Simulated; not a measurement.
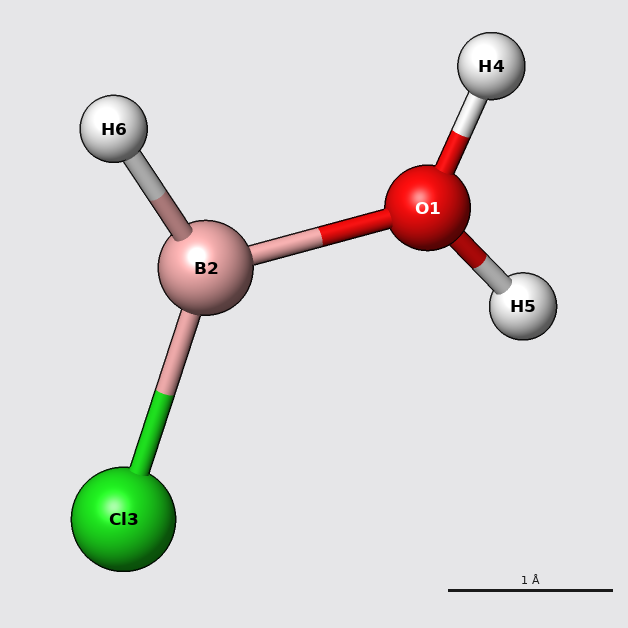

Orthographic view with a scale bar. The species has charge +1 and is a spin singlet. The geometry was computed by an optimisation with PBE0-D4/def2-TZVP. No frequency run is at hand to confirm it as a minimum.

Reconstruct the coordinates (Å) as seen: x to the right, y up, z towards the viewer, origin at the mean of the atomic positions.

```xyz
6
BClH3O
O    0.69   0.25  -0.18
B   -0.66  -0.11   0.22
Cl  -1.17  -1.65  -0.23
H    1.08   1.12   0.03
H    1.28  -0.35  -0.67
H   -1.23   0.74   0.82
```

Cost: the PBE0-D4/def2-TZVP relaxation behind this (6 atoms in its input) needed 8 s on 2 threads of Arm Neoverse V2. The host was shared with other jobs. The program was a development build.
